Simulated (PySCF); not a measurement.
**Two runs on CH8N2Si2**

System: CH8N2Si2.
Method of run 1: GIAO PBE0/6-31G* NMR shielding, non-relativistic, gas phase (PySCF 2.14.0).

The geometry comes from this level: PBE0-D3(BJ)/def2-SVP. Text and figures count atoms from 1; the logs count them from 0 in places.

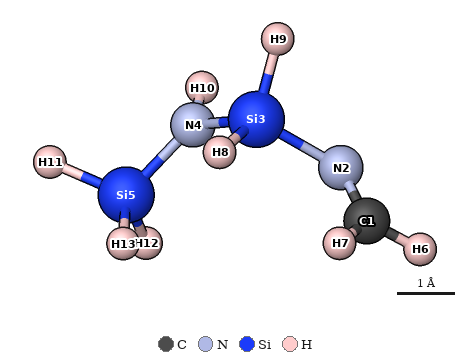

**Figure 1.** The structure (ball-and-stick view, seen at a tilt; atoms are numbered from 1 in the order of the input). Bond lengths as drawn: C–H 1.11 Å, C–N 1.26 Å, H–N 1.02 Å, H–Si 1.49 to 1.50 Å and N–Si 1.73 to 1.76 Å.

### Input file, run 1
```
{"job": {"kind": "nmr", "xc": "PBE0", "basis": "6-31G*", "pop": true}, "charge": 0, "multiplicity": 1}
C      2.584343    -0.324362     0.410080
N      1.748200    -0.452288    -0.525823
Si     0.439200     0.682695    -0.836700
N     -1.105575    -0.097727    -0.784055
Si    -2.123192    -0.367995     0.603563
H      3.385843    -1.073123     0.560656
H      2.590236     0.517247     1.139463
H      0.442482     1.779957     0.185710
H      0.666915     1.212482    -2.210597
H     -1.369281    -0.590732    -1.633721
H     -3.527240     0.080145     0.347123
H     -2.182185    -1.808913     1.005351
H     -1.543967     0.425245     1.727451
```

The first line tells a small driver script what to run in PySCF; the rest is the geometry in Å.

Launched with:
```bash
OMP_NUM_THREADS=1 python <driver script> task.json out
```

Hardware: 1 CPU thread, shared host.

### Output (run 1)
```
coarse grid: 11424 points
cycle   1  E = -730.9570983987  dE =  2.197e-01  |g| = 5.236e-01  |ddm| = 3.192e+00
cycle   2  E = -730.8476888314  dE =  1.094e-01  |g| = 8.592e-01  |ddm| = 1.187e+00
cycle   3  E = -731.0179955834  dE = -1.703e-01  |g| = 9.297e-02  |ddm| = 8.004e-01
cycle   4  E = -731.0196931022  dE = -1.698e-03  |g| = 4.646e-02  |ddm| = 9.973e-02
cycle   5  E = -731.0201578387  dE = -4.647e-04  |g| = 1.091e-02  |ddm| = 4.093e-02
cycle   6  E = -731.0201874915  dE = -2.965e-05  |g| = 2.484e-03  |ddm| = 1.248e-02
cycle   7  E = -731.0201890877  dE = -1.596e-06  |g| = 3.420e-04  |ddm| = 2.946e-03
final grid: 100024 points
cycle   8  E = -730.9621876981  dE = -1.079e-05  |g| = 6.467e-03  |ddm| = 1.233e-02
cycle   9  E = -730.9621798149  dE =  7.883e-06  |g| = 8.858e-03  |ddm| = 1.324e-02
cycle  10  E = -730.9621976023  dE = -1.779e-05  |g| = 1.106e-03  |ddm| = 7.715e-03
cycle  11  E = -730.9621979056  dE = -3.033e-07  |g| = 2.146e-04  |ddm| = 9.796e-04
cycle  12  E = -730.9621979132  dE = -7.627e-09  |g| = 1.140e-04  |ddm| = 2.330e-04
cycle  13  E = -730.9621979161  dE = -2.923e-09  |g| = 1.872e-05  |ddm| = 1.068e-04
cycle  14  E = -730.9621979162  dE = -8.549e-11  |g| = 3.317e-06  |ddm| = 2.368e-05
converged SCF energy = -730.9621979162

GIAO shielding tensors (ppm)
atom      isotropic    diamagn.    paramagn.     s11        s22        s33       span
  0 C       35.566     256.206    -220.640    -50.322     19.619    137.403    187.724
  1 N     -114.159     325.358    -439.517   -462.222   -155.012    274.757    736.979
  2 Si     417.254     882.826    -465.572    384.034    424.065    443.661     59.627
  3 N      251.448     320.837     -69.389    223.661    254.974    275.707     52.046
  4 Si     440.493     881.277    -440.784    407.092    416.234    498.154     91.063
  5 H       23.671      27.950      -4.279     22.714     24.003     24.296      1.582
  6 H       23.583      30.870      -7.287     21.685     23.011     26.053      4.369
  7 H       26.862      31.736      -4.874     23.855     25.885     30.847      6.992
  8 H       26.566      29.563      -2.997     23.656     24.623     31.419      7.763
  9 H       31.968      29.620       2.349     23.711     29.225     42.970     19.259
 10 H       26.979      28.401      -1.421     23.315     25.235     32.387      9.071
 11 H       27.071      29.412      -2.341     23.433     25.373     32.407      8.974
 12 H       27.087      30.858      -3.772     24.005     26.254     31.000      6.995
```

Run 2 used a changed input.

### The two runs side by side

| quantity | run 1 | run 2 |
| --- | --- | --- |
| outcome | converged | converged |
| total energy (hartree) | −730.962198 | −730.711653 |
| HOMO (eV) | −6.85 | −6.91 |
| LUMO (eV) | −0.57 | −0.73 |
| dipole moment (D) | 0.44 | 0.41 |
| shielding of C1 (ppm) | 35.6 | 30.7 |
| shielding of N2 (ppm) | −114.2 | −134.1 |
| shielding of Si3 (ppm) | 417.3 | 435.6 |
| shielding of N4 (ppm) | 251.4 | 255.1 |
| shielding of Si5 (ppm) | 440.5 | 462.4 |
| shielding of H7 (ppm) | 23.6 | 23.0 |
| shielding of H10 (ppm) | 32.0 | 31.1 |
| SCF iterations | 14 | 14 |
| basis functions | 94 | 118 |
| wall time (shared host) | 9 s | 14 s |

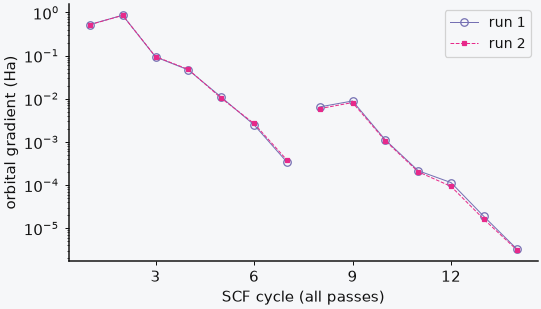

**Figure 2.** Convergence of the two runs: orbital gradient against the SCF cycle. A break in a curve parts two SCF passes (coarse and final grid). Run 1 takes 14 cycles in all, and run 2 takes 14.

What was changed in the input?

The change (lines with − go, lines with + come):
```diff
-"basis": "6-31G*"
+"basis": "def2-SVP"
```

The total energy of run 2 is 157.2 kcal/mol higher, which measures the change of settings and not a stability. The HOMO goes from −6.85 to −6.91 eV. The LUMO goes from −0.57 to −0.73 eV. Of all shieldings, the largest change is that of Si5, by +21.9 ppm. The number of SCF iterations is the same. The basis functions go from 94 to 118.

### Output (run 2)
```
coarse grid: 11424 points
cycle   1  E = -730.5659822312  dE =  1.895e-01  |g| = 5.184e-01  |ddm| = 3.436e+00
cycle   2  E = -730.4572141364  dE =  1.088e-01  |g| = 8.542e-01  |ddm| = 1.198e+00
cycle   3  E = -730.6248854211  dE = -1.677e-01  |g| = 9.471e-02  |ddm| = 8.072e-01
cycle   4  E = -730.6266308040  dE = -1.745e-03  |g| = 4.782e-02  |ddm| = 1.068e-01
cycle   5  E = -730.6271250807  dE = -4.943e-04  |g| = 1.030e-02  |ddm| = 4.270e-02
cycle   6  E = -730.6271517533  dE = -2.667e-05  |g| = 2.670e-03  |ddm| = 1.301e-02
cycle   7  E = -730.6271536052  dE = -1.852e-06  |g| = 3.818e-04  |ddm| = 3.236e-03
final grid: 100024 points
cycle   8  E = -730.7116445114  dE = -8.601e-06  |g| = 5.898e-03  |ddm| = 1.444e-02
cycle   9  E = -730.7116375342  dE =  6.977e-06  |g| = 8.154e-03  |ddm| = 1.254e-02
cycle  10  E = -730.7116526303  dE = -1.510e-05  |g| = 1.056e-03  |ddm| = 7.418e-03
cycle  11  E = -730.7116529044  dE = -2.740e-07  |g| = 2.028e-04  |ddm| = 9.388e-04
cycle  12  E = -730.7116529119  dE = -7.479e-09  |g| = 9.299e-05  |ddm| = 2.220e-04
cycle  13  E = -730.7116529139  dE = -1.979e-09  |g| = 1.610e-05  |ddm| = 9.141e-05
cycle  14  E = -730.7116529139  dE = -6.321e-11  |g| = 3.166e-06  |ddm| = 2.051e-05
converged SCF energy = -730.7116529139

GIAO shielding tensors (ppm)
atom      isotropic    diamagn.    paramagn.     s11        s22        s33       span
  0 C       30.671     254.652    -223.982    -56.704     10.355    138.362    195.066
  1 N     -134.065     324.749    -458.814   -509.968   -169.584    277.357    787.325
  2 Si     435.586     882.883    -447.296    400.343    442.210    464.206     63.863
  3 N      255.060     315.948     -60.888    228.356    258.197    278.626     50.270
  4 Si     462.388     880.123    -417.735    426.082    437.142    523.939     97.856
  5 H       23.166      28.354      -5.188     22.061     23.636     23.799      1.738
  6 H       23.043      31.836      -8.793     21.025     22.741     25.364      4.339
  7 H       26.589      32.054      -5.466     23.599     25.618     30.550      6.951
  8 H       26.184      29.548      -3.364     23.278     24.216     31.057      7.780
  9 H       31.064      30.634       0.431     22.575     28.552     42.065     19.490
 10 H       26.576      28.222      -1.646     22.973     24.793     31.962      8.989
 11 H       26.630      29.436      -2.805     23.011     24.875     32.005      8.994
 12 H       26.782      30.908      -4.126     23.827     25.885     30.635      6.807
```

Hardware used for the timed run behind this: one thread of Arm Neoverse V1. The machine was shared with other jobs.
